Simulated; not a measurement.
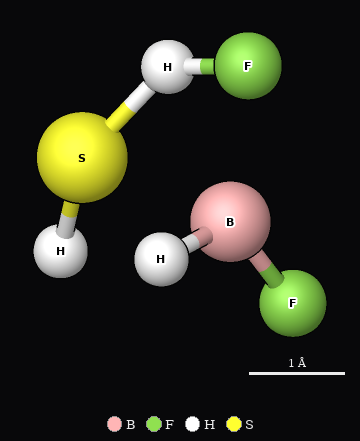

**Figure 1.** The input geometry (ball-and-stick view, seen at a tilt).

BH$_{3}$SF$_{2}$: geometry relaxation

BH$_{3}$SF$_{2}$, computed with RKS PBE0/def2-SVP.

The input holds or restrains some coordinates. It belongs to a series of runs on one base structure; here: pulled along the bonds that form and break, towards end A.

### The program's output
```
The last accepted step is kept in [file] (removed where the run ends without a failure and the disk answers)
Engine: dft, x86_64-unknown-linux-gnu
Functional definition: PBE0
  parameter a = 0.25
  parameter kappa = 0.804
  parameter beta = 0.06672455060314922
  exchange = (1 - a)*pbe_x(kappa = kappa, mu = beta*pi^2/3) + a*exact_x
  correlation = pbe_c(beta = beta)
790 factors; integrals over basis functions are off by at most 4.0e-4 eV
mean field evaluation 1: about -16974.1938 eV, gradient 2.9e1 eV
mean field evaluation 2: about -16973.3982 eV, gradient 3.9e1 eV
mean field evaluation 4: about -16975.6124 eV, gradient 7.9e-1 eV
mean field evaluation 8: about -16975.6588 eV, gradient 7.4e-2 eV
mean field -16975.65876932 eV, -623.8439532576 hartree, gradient 1.4e-5 eV, S^2 0.000000; 0 other end points of the search recorded, 0 dependent functions left out
the calculation of the forces begins
reference -16975.65879055 eV, -623.8439540380 hartree; 21, 21 occupied and 54, 54 virtual orbitals, 790 factors
relax step   1: F+E_penalty+E_count = -16975.65876932 eV  Δ(F+E_penalty+E_count) = +0.000e0 eV  max|allowed force component| = 4.871e0 eV/Å  E_restraint = 30.59991991 eV  max|allowed force component, restraints' pulls added| = 3.641e1 eV/Å  Δτ_max = 0.0000 Å  (25 SCF iters, accepted)
  distance B 0 - S 4 = 2.1901 Å
  distance H 6 - F 1 = 1.0676 Å
  distance B 0 - F 1 = 1.6700 Å
  distance H 6 - S 4 = 1.4006 Å
these checks for a lower state are left out or cut short: starts, cluster_reference, orbital_swaps, neighbouring_geometries, increment
790 factors; integrals over basis functions are off by at most 7.5e-4 eV
mean field evaluation 16: about -16975.1046 eV, gradient 1.8e1 eV
mean field -16976.47111550 eV, -623.8738064292 hartree, gradient 1.3e-5 eV, S^2 0.000000; 0 other end points of the search recorded, 0 dependent functions left out
the calculation of the forces begins
reference -16976.47113685 eV, -623.8738072140 hartree; 21, 21 occupied and 54, 54 virtual orbitals, 790 factors
relax step   2: F+E_penalty+E_count = -16976.47111550 eV  Δ(F+E_penalty+E_count) = -8.123e-1 eV  max|allowed force component| = 2.817e0 eV/Å  E_restraint = 15.12943737 eV  max|allowed force component, restraints' pulls added| = 2.484e1 eV/Å  Δτ_max = 0.1948 Å  (34 SCF iters, accepted)
  distance B 0 - S 4 = 2.4961 Å
  distance H 6 - F 1 = 1.3538 Å
  distance B 0 - F 1 = 1.5812 Å
  distance H 6 - S 4 = 1.4258 Å
these checks for a lower state are left out or cut short: starts, cluster_reference, orbital_swaps, neighbouring_geometries, increment
790 factors; integrals over basis functions are off by at most 8.6e-4 eV
mean field -16977.48626356 eV, -623.9111124322 hartree, gradient 1.0e-5 eV, S^2 0.000000; 0 other end points of the search recorded, 0 dependent functions left out
the calculation of the forces begins
reference -16977.48628506 eV, -623.9111132224 hartree; 21, 21 occupied and 54, 54 virtual orbitals, 790 factors
relax step   3: F+E_penalty+E_count = -16977.48626356 eV  Δ(F+E_penalty+E_count) = -1.015e0 eV  max|allowed force component| = 3.083e0 eV/Å  E_restraint = 4.80950789 eV  max|allowed force component, restraints' pulls added| = 1.399e1 eV/Å  Δτ_max = 0.1949 Å  (34 SCF iters, accepted)
  distance B 0 - S 4 = 2.7482 Å
  distance H 6 - F 1 = 1.6866 Å
  distance B 0 - F 1 = 1.4463 Å
  distance H 6 - S 4 = 1.3994 Å
these checks for a lower state are left out or cut short: starts, cluster_reference, orbital_swaps, neighbouring_geometries, increment
790 factors; integrals over basis functions are off by at most 8.4e-4 eV
mean field evaluation 32: about -16977.9270 eV, gradient 1.2e1 eV
mean field -16978.43917558 eV, -623.9461313032 hartree, gradient 1.3e-5 eV, S^2 0.000000; 0 other end points of the search recorded, 0 dependent functions left out
the calculation of the forces begins
reference -16978.43919722 eV, -623.9461320984 hartree; 21, 21 occupied and 54, 54 virtual orbitals, 790 factors
relax step   4: F+E_penalty+E_count = -16978.43917558 eV  Δ(F+E_penalty+E_count) = -9.529e-1 eV  max|allowed force component| = 2.104e0 eV/Å  E_restraint = 0.32866762 eV  max|allowed force component, restraints' pulls added| = 4.045e0 eV/Å  Δτ_max = 0.1950 Å  (29 SCF iters, accepted)
  distance B 0 - S 4 = 2.9836 Å
  distance H 6 - F 1 = 2.0179 Å
  distance B 0 - F 1 = 1.3118 Å
  distance H 6 - S 4 = 1.3894 Å
these checks for a lower state are left out or cut short: starts, cluster_reference, orbital_swaps, neighbouring_geometries, increment
790 factors; integrals over basis functions are off by at most 6.9e-4 eV
mean field -16978.95266576 eV, -623.9650017191 hartree, gradient 2.3e-5 eV, S^2 0.000000; 0 other end points of the search recorded, 0 dependent functions left out
the calculation of the forces begins
reference -16978.95268678 eV, -623.9650024916 hartree; 21, 21 occupied and 54, 54 virtual orbitals, 790 factors
relax step   5: F+E_penalty+E_count = -16978.95266576 eV  Δ(F+E_penalty+E_count) = -5.135e-1 eV  max|allowed force component| = 1.402e0 eV/Å  E_restraint = 0.01883570 eV  max|allowed force component, restraints' pulls added| = 1.587e0 eV/Å  Δτ_max = 0.1947 Å  (28 SCF iters, accepted)
  distance B 0 - S 4 = 3.0582 Å
  distance H 6 - F 1 = 2.1282 Å
  distance B 0 - F 1 = 1.3215 Å
  distance H 6 - S 4 = 1.4132 Å
these checks for a lower state are left out or cut short: starts, cluster_reference, orbital_swaps, neighbouring_geometries, increment
790 factors; integrals over basis functions are off by at most 7.1e-4 eV
mean field -16979.09006713 eV, -623.9700511263 hartree, gradient 8.6e-6 eV, S^2 0.000000; 0 other end points of the search recorded, 0 dependent functions left out
the calculation of the forces begins
reference -16979.09008818 eV, -623.9700518999 hartree; 21, 21 occupied and 54, 54 virtual orbitals, 790 factors
relax step   6: F+E_penalty+E_count = -16979.09006713 eV  Δ(F+E_penalty+E_count) = -1.374e-1 eV  max|allowed force component| = 6.417e-1 eV/Å  E_restraint = 0.01364634 eV  max|allowed force component, restraints' pulls added| = 3.302e-1 eV/Å  Δτ_max = 0.1758 Å  (28 SCF iters, accepted)
  distance B 0 - S 4 = 3.0901 Å
  distance H 6 - F 1 = 2.1316 Å
  distance B 0 - F 1 = 1.3247 Å
  distance H 6 - S 4 = 1.3726 Å
these checks for a lower state are left out or cut short: starts, cluster_reference, orbital_swaps, neighbouring_geometries, increment
790 factors; integrals over basis functions are off by at most 7.4e-4 eV
mean field -16979.10299871 eV, -623.9705263534 hartree, gradient 2.6e-5 eV, S^2 0.000000; 0 other end points of the search recorded, 0 dependent functions left out
the calculation of the forces begins
reference -16979.10302001 eV, -623.9705271360 hartree; 21, 21 occupied and 54, 54 virtual orbitals, 790 factors
relax step   7: F+E_penalty+E_count = -16979.10299871 eV  Δ(F+E_penalty+E_count) = -1.293e-2 eV  max|allowed force component| = 6.676e-1 eV/Å  E_restraint = 0.01097802 eV  max|allowed force component, restraints' pulls added| = 2.923e-1 eV/Å  Δτ_max = 0.1922 Å  (29 SCF iters, accepted)
  distance B 0 - S 4 = 3.0881 Å
  distance H 6 - F 1 = 2.1268 Å
  distance B 0 - F 1 = 1.3262 Å
  distance H 6 - S 4 = 1.3746 Å
these checks for a lower state are left out or cut short: starts, cluster_reference, orbital_swaps, neighbouring_geometries, increment
790 factors; integrals over basis functions are off by at most 7.8e-4 eV
mean field evaluation 64: about -16979.1115 eV, gradient 6.0e-4 eV
mean field -16979.11148499 eV, -623.9708382183 hartree, gradient 6.9e-6 eV, S^2 0.000000; 0 other end points of the search recorded, 0 dependent functions left out
the calculation of the forces begins
reference -16979.11150635 eV, -623.9708390032 hartree; 21, 21 occupied and 54, 54 virtual orbitals, 790 factors
relax step   8: F+E_penalty+E_count = -16979.11148499 eV  Δ(F+E_penalty+E_count) = -8.486e-3 eV  max|allowed force component| = 6.759e-1 eV/Å  E_restraint = 0.01035699 eV  max|allowed force component, restraints' pulls added| = 1.806e-1 eV/Å  Δτ_max = 0.0856 Å  (29 SCF iters, accepted)
  distance B 0 - S 4 = 3.0891 Å
  distance H 6 - F 1 = 2.1273 Å
  distance B 0 - F 1 = 1.3255 Å
  distance H 6 - S 4 = 1.3754 Å
these checks for a lower state are left out or cut short: starts, cluster_reference, orbital_swaps, neighbouring_geometries, increment
790 factors; integrals over basis functions are off by at most 8.5e-4 eV
mean field -16979.11447220 eV, -623.9709479961 hartree, gradient 8.4e-6 eV, S^2 0.000000; 0 other end points of the search recorded, 0 dependent functions left out
the calculation of the forces begins
reference -16979.11449364 eV, -623.9709487841 hartree; 21, 21 occupied and 54, 54 virtual orbitals, 790 factors
relax step   9: F+E_penalty+E_count = -16979.11447220 eV  Δ(F+E_penalty+E_count) = -2.987e-3 eV  max|allowed force component| = 7.161e-1 eV/Å  E_restraint = 0.00813508 eV  max|allowed force component, restraints' pulls added| = 4.389e-2 eV/Å  Δτ_max = 0.0767 Å  (29 SCF iters, accepted)
```

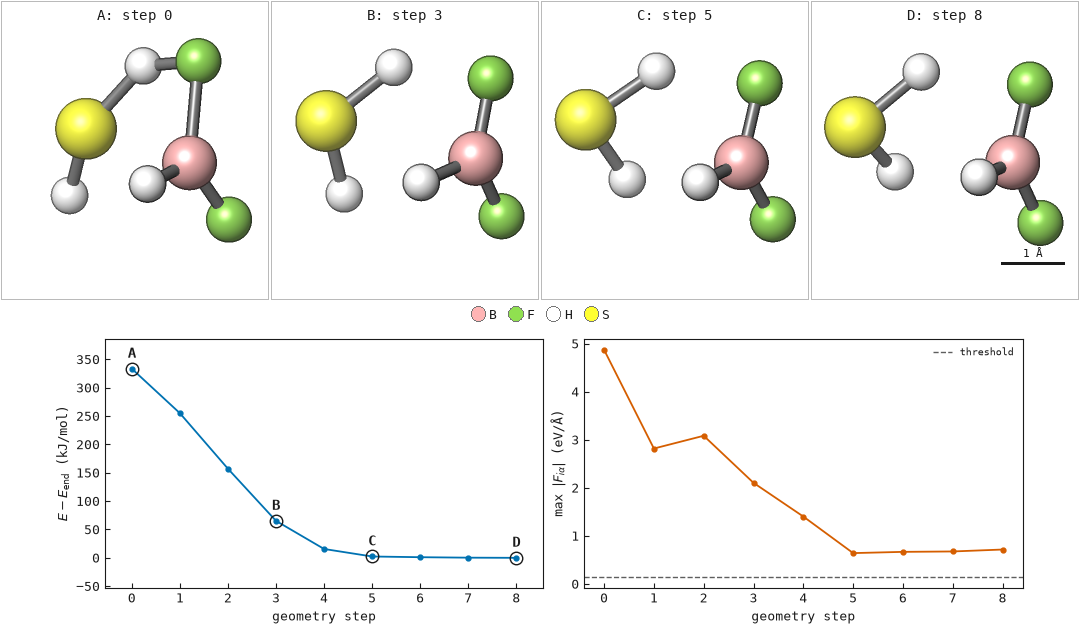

**Figure 2.** Frames of the restrained relaxation (ball-and-stick view, seen at a tilt) above the curves, on which the letters mark them (the first geometry is step 0 here and step 1 in the log).

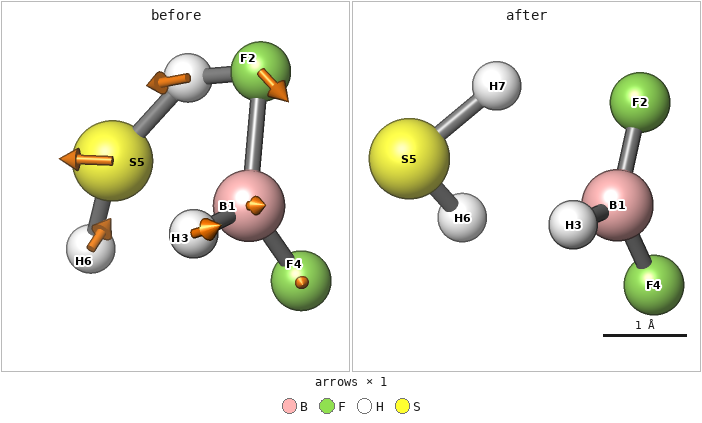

**Figure 3.** Before (left) and after (right) the restrained relaxation, at one scale (ball-and-stick view, seen at a tilt). The orange arrows give the displacements, at true length. After 8 geometry steps the energy has fallen by 333.4 kJ/mol. The largest force component goes from 4.9 to 0.72 eV/Å. S5 moves most after the best rigid fit: 0.68 Å. By element the largest moves are S 0.68 Å, H 0.66 Å, F 0.55 Å, B 0.29 Å. Among the contacts that change: F2–H7 1.068 → 2.128 Å, B1–F2 1.670 → 1.323 Å, S5–H6 1.400 → 1.350 Å, S5–H7 1.401 → 1.378 Å. Bonds break: F2–H7 (1.07 → 2.13 Å). Among the angles that change: H6–S5–H7 145.3° → 92.1°, F2–B1–F4 120.0° → 117.0°. (Atoms are counted from 1 in the order of the input.)

```
  distance B 0 - S 4 = 3.0895 Å
  distance H 6 - F 1 = 2.1282 Å
  distance B 0 - F 1 = 1.3230 Å
  distance H 6 - S 4 = 1.3784 Å
790 factors; integrals over basis functions are off by at most 8.5e-4 eV
mean field -16979.11447220 eV, -623.9709479961 hartree, gradient 8.4e-6 eV, S^2 0.000000; 1 other end points of the search recorded, 0 dependent functions left out
the calculation of the forces begins
reference -16979.11449364 eV, -623.9709487841 hartree; 21, 21 occupied and 54, 54 virtual orbitals, 790 factors
Total energy: -16979.11449364 eV, -623.9709487841 hartree
Atom 0 at     0.038592     0.278727    -0.028805 Å, force    -0.031543    -0.035206    -0.096011 eV/Å
Atom 1 at    -0.125360     0.377685     1.280213 Å, force    -0.011697     0.231271     0.066486 eV/Å
Atom 2 at     1.111712     0.448815    -0.535679 Å, force     0.017772     0.001191     0.001747 eV/Å
Atom 3 at    -1.044458     0.098374    -0.753791 Å, force     0.011417     0.008905    -0.014521 eV/Å
Atom 4 at     0.328680    -2.704599     0.720001 Å, force    -0.160993     0.516580     0.433187 eV/Å
Atom 5 at    -0.948163    -2.809822     0.295169 Å, force    -0.007388    -0.006620     0.001795 eV/Å
Atom 6 at    -0.001102    -1.718679     1.625093 Å, force     0.182431    -0.716120    -0.392683 eV/Å
Dipole moment:    -0.074137     0.013510     0.026137 e Å
```

### Trajectory as extended XYZ (Å, eV, eV/Å), 9 frames, from step=1 to step=9
```
7
Properties=species:S:1:pos:R:3:forces:R:3 step=1 energy=-16975.65877
B     0.0000    0.0000    0.0000   -0.1823  -4.2189   0.4289
F     0.0000    0.0000    1.6700    0.1516   4.8707  -0.5462
H     1.0305    0.0000   -0.5950    0.4780   1.3803   0.4520
F    -1.1431    0.0000   -0.6600   -0.3176   1.5470   0.6805
S     0.0915   -2.0763    0.6906    1.3942  -4.5157  -4.3207
H    -0.6660   -2.8867   -0.1635    0.0457   0.8941   1.2900
H     0.0470   -1.0665    1.6601   -1.5696   0.0425   2.0154
7
Properties=species:S:1:pos:R:3:forces:R:3 step=2 energy=-16976.47112
B    -0.0059    0.1225    0.0119    0.0373  -2.8173   1.7063
F    -0.0019    0.1589    1.5927   -0.2014   2.0783  -2.8036
H     1.0330    0.0193   -0.5874    0.0783   1.0874   0.4282
F    -1.1469    0.0204   -0.6514    0.2845   1.1094   1.0480
S     0.1227   -2.2643    0.7312    2.7946  -1.6397  -0.7720
H    -0.6762   -2.8939   -0.1620   -1.1279   0.7431   0.8300
H     0.0351   -1.1924    1.6672   -1.8655  -0.5611  -0.4369
7
Properties=species:S:1:pos:R:3:forces:R:3 step=3 energy=-16977.48626
B    -0.0106    0.2357    0.0399    0.4288  -2.1737   1.4171
F    -0.0080    0.3204    1.4837   -0.4041   1.2974  -3.0830
H     1.0292    0.0295   -0.5796   -0.3274   1.0815   0.5356
F    -1.1394    0.0290   -0.6345    0.3875   0.9923   1.0721
S     0.1728   -2.4077    0.7687    2.7454  -1.2418   0.4670
H    -0.6951   -2.8814   -0.1525   -1.1895   1.0865   0.7265
H     0.0110   -1.3550    1.6765   -1.6408  -1.0423  -1.1354
7
Properties=species:S:1:pos:R:3:forces:R:3 step=4 energy=-16978.43918
B    -0.0104    0.3099    0.0534    0.7519  -2.1036  -1.4408
F    -0.0151    0.4674    1.3558   -0.3659   0.9655   0.2604
H     1.0195    0.0600   -0.5703   -0.3003   0.9716   0.4179
F    -1.1308    0.0552   -0.6115   -0.0418   0.7752   0.6132
S     0.2555   -2.5627    0.8148    0.9656  -0.7353   0.0974
H    -0.7219   -2.8365   -0.1287   -0.0842   1.0424   1.1545
H    -0.0370   -1.5228    1.6886   -0.9254  -0.9158  -1.1026
7
Properties=species:S:1:pos:R:3:forces:R:3 step=5 energy=-16978.95267
B     0.0027    0.1973    0.0423   -0.2744   0.6644  -1.0565
F    -0.0215    0.5129    1.3252   -0.1546  -0.0782  -0.0405
H     1.0307    0.1647   -0.5932   -0.1271  -0.1358   0.2725
F    -1.1592    0.1638   -0.6234    0.6657  -0.2200   0.7102
S     0.3430   -2.7247    0.8781   -0.9615   1.0639   0.0848
H    -0.7146   -2.7472   -0.0178    0.5545   0.1082   0.7045
H    -0.1212   -1.5963    1.5910    0.2975  -1.4024  -0.6750
7
Properties=species:S:1:pos:R:3:forces:R:3 step=6 energy=-16979.09007
B     0.0166    0.2474   -0.0149   -0.0031  -0.1945   0.0781
F    -0.0760    0.4064    1.2970    0.0516   0.2973  -0.0828
H     1.0674    0.2728   -0.5888    0.0276   0.1384   0.0248
F    -1.1159    0.0970   -0.6677   -0.0277   0.0236  -0.0714
S     0.3388   -2.7094    0.8228    0.0780   0.4280   0.4660
H    -0.7889   -2.6475    0.1064   -0.3212  -0.0511  -0.1622
H    -0.0821   -1.6962    1.6475    0.1948  -0.6417  -0.2526
7
Properties=species:S:1:pos:R:3:forces:R:3 step=7 energy=-16979.10300
B     0.0340    0.2753   -0.0133   -0.0874  -0.1982   0.0503
F    -0.0829    0.4191    1.2999    0.0680   0.2676  -0.0982
H     1.0926    0.3426   -0.5707    0.0196   0.1110   0.0377
F    -1.0857    0.1104   -0.6855    0.0202   0.0448  -0.0489
S     0.3552   -2.6929    0.7760   -0.5403   0.4543   0.1870
H    -0.8716   -2.7981    0.1925    0.2894  -0.0120   0.1399
H    -0.0817   -1.6859    1.6033    0.2305  -0.6676  -0.2678
7
Properties=species:S:1:pos:R:3:forces:R:3 step=8 energy=-16979.11149
B     0.0459    0.2761   -0.0204   -0.0973  -0.0837   0.0219
F    -0.0831    0.4026    1.2927    0.0625   0.2410  -0.0508
H     1.1009    0.4278   -0.5697    0.0104   0.0295   0.0337
F    -1.0617    0.0714   -0.7012    0.0217   0.0250  -0.0565
S     0.3336   -2.6994    0.7578   -0.3240   0.4667   0.3022
H    -0.9095   -2.8079    0.2290    0.1252  -0.0026   0.0590
H    -0.0662   -1.7002    1.6141    0.2014  -0.6759  -0.3097
7
Properties=species:S:1:pos:R:3:forces:R:3 step=9 energy=-16979.11447
B     0.0386    0.2787   -0.0288   -0.0315  -0.0352  -0.0960
F    -0.1254    0.3777    1.2802   -0.0117   0.2313   0.0665
H     1.1117    0.4488   -0.5357    0.0178   0.0012   0.0017
F    -1.0445    0.0984   -0.7538    0.0114   0.0089  -0.0145
S     0.3287   -2.7046    0.7200   -0.1610   0.5166   0.4332
H    -0.9482   -2.8098    0.2952   -0.0074  -0.0066   0.0018
H    -0.0011   -1.7187    1.6251    0.1824  -0.7161  -0.3927
```

This output came from the following input.

### Input file
```yaml
crystal:
  periodic: [false, false, false]
  atoms:
    - { symbol: B, position_ang: [0.0, 0.0, 0.0] }
    - { symbol: F, position_ang: [0.0, 0.0, 1.67] }
    - { symbol: H, position_ang: [1.0305, 0.0, -0.595] }
    - { symbol: F, position_ang: [-1.1431, 0.0, -0.66] }
    - { symbol: S, position_ang: [0.0915, -2.0763, 0.6906] }
    - { symbol: H, position_ang: [-0.666, -2.8867, -0.1635] }
    - { symbol: H, position_ang: [0.047, -1.0665, 1.6601] }
basis:
  gaussian: { orbitals: def2-SVP }
hamiltonian:
  xc: pbe0
relax:
  f_tol: 0.15
  max_steps: 25
  restrain:
    - { distance: [0, 4], at: 3.09, k: 30.0 }
    - { distance: [6, 1], at: 2.12, k: 30.0 }
    - { distance: [0, 1], at: 1.32, k: 30.0 }
    - { distance: [6, 4], at: 1.4, k: 30.0 }
```

Launched with:
```bash
dft run input.yaml --threads 1 --pin off --max-ram 2048MiB --backend cpu --events-out ev --progress --plain --runs-dir out
```

### Summary

| quantity | value |
| --- | --- |
| outcome | converged under the restraints of the input |
| total energy | −16979.1145 eV |
| mean-field energy | −16979.1145 eV |
| largest force (length of the vector) at the end, held atoms and coordinates included | 0.837 eV/Å |
| hardware | 1 thread of Intel Xeon (Granite Rapids), 32 GiB of memory available, shared host |
| wall time | 13 s |
| peak memory | 0.18 GiB |
